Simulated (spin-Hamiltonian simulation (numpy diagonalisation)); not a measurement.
# Angular dependence of the EPR lines of a nitrogen-centred radical

Each point is a computed resonance of a nitrogen-centred radical at 94 GHz for one direction of the field in the zx plane; larger points absorb more strongly. Spin S = 1/2; g = 2.0075, 2.0046 and 2.0022 along x, y and z; A⊥(¹⁴N) = 22.5 MHz and A∥(¹⁴N) = 80.9 MHz.

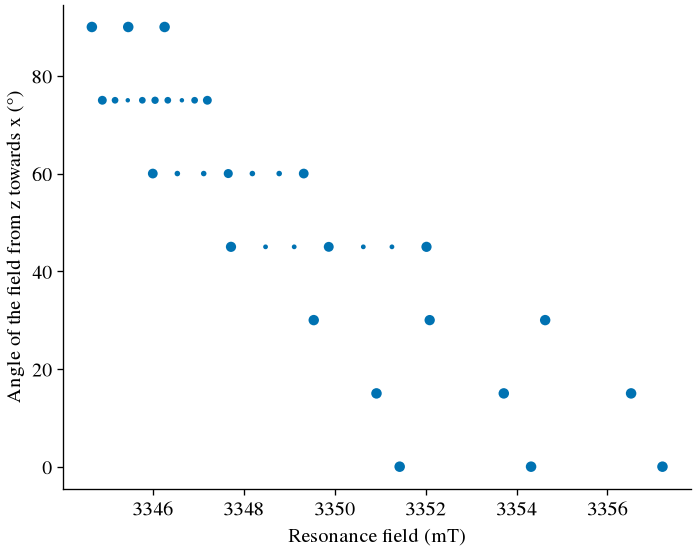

The ¹⁴N nucleus, with spin 1, splits the resonance into three; weaker points in between are transitions in which the nuclear spin turns as well. With the field along z the lines run from 3351.4 to 3357.2 mT, so |A| = g μ_B ΔB/h = 81.0 MHz for a mean step of 2.89 mT. With the field along x the lines run from 3344.7 to 3346.3 mT, so |A| = g μ_B ΔB/h = 22.5 MHz for a mean step of 0.80 mT.
